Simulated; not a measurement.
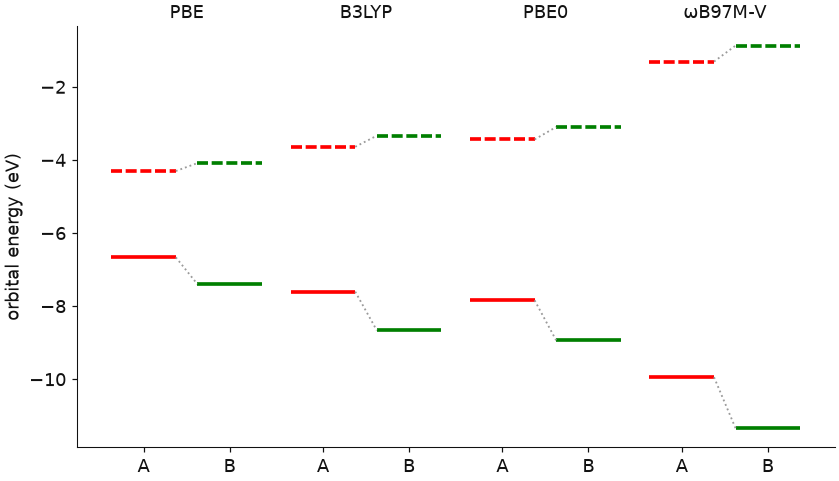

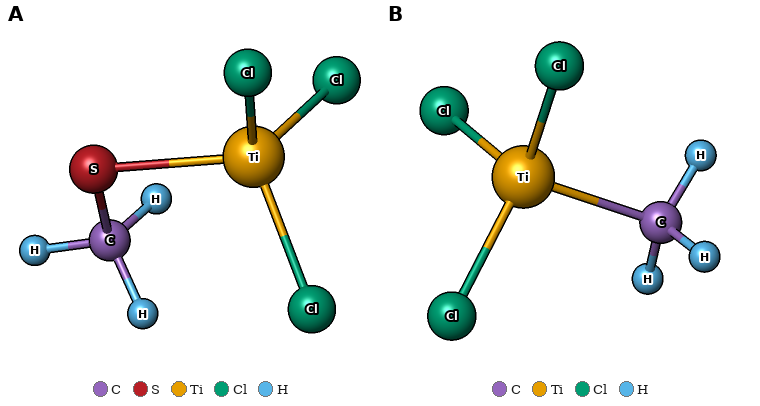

One change: A, CH₃Cl₃STi (SMILES C[S][Ti]([Cl])([Cl])[Cl]), becomes B, CH₃Cl₃Ti (SMILES [CH3][Ti]([Cl])([Cl])[Cl]). CH₃S (bound through S) on Ti is replaced by CH₃. HOMO (solid) and LUMO (dashed) computed in def2-TZVPP at PBE0-D4/def2-TZVP geometries, both minima by their frequencies, gas phase.

Question: What does the change do to HOMO and LUMO?

Answer: PBE: the HOMO falls by 0.73 eV, the LUMO rises by 0.22 eV, and the separation goes from 2.36 to 3.31 eV. B3LYP: the HOMO falls by 1.06 eV, the LUMO rises by 0.30 eV, and the separation goes from 3.96 to 5.32 eV. PBE0: the HOMO falls by 1.10 eV, the LUMO rises by 0.34 eV, and the separation goes from 4.40 to 5.84 eV. ωB97M-V: the HOMO falls by 1.40 eV, the LUMO rises by 0.44 eV, and the separation goes from 8.64 to 10.47 eV.

Question: Do the functionals agree on the effect?

Answer: They agree on the direction for both levels; the HOMO shift lies between −1.40 and −0.73 eV and the LUMO shift between 0.22 and 0.44 eV, while the separations themselves differ by up to 7.2 eV between functionals.
